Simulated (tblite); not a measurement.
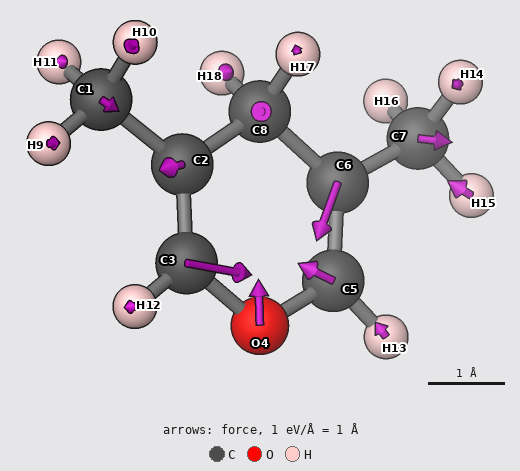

Starting geometry of C7H10O with the computed forces as purple arrows. A ball-and-stick model, seen at a tilt.

Level of theory: GFN2-xTB geometry optimisation, gas phase (tblite 0.8.0). 

Question: Is this structure relaxed? If not, where do the atoms go?

Answer: It isn't relaxed: the largest force vector, on C3, is 1.11 eV/Å. The final displacements follow the starting forces only in part (cosine between the two patterns 0.45). H9 moves most after the best rigid fit: 0.052 Å. By element the largest moves are H 0.052 Å, C 0.032 Å, O 0.007 Å. Among the contacts that change: C3–O4 1.393 → 1.366 Å, C1–C2 1.513 → 1.495 Å, C5–C6 1.337 → 1.326 Å, C6–C8 1.516 → 1.507 Å. Bond angles that change, for instance: C2–C3–H12 126.1° → 123.5°. Over 24 geometry steps the energy falls by 1.32 kcal/mol.
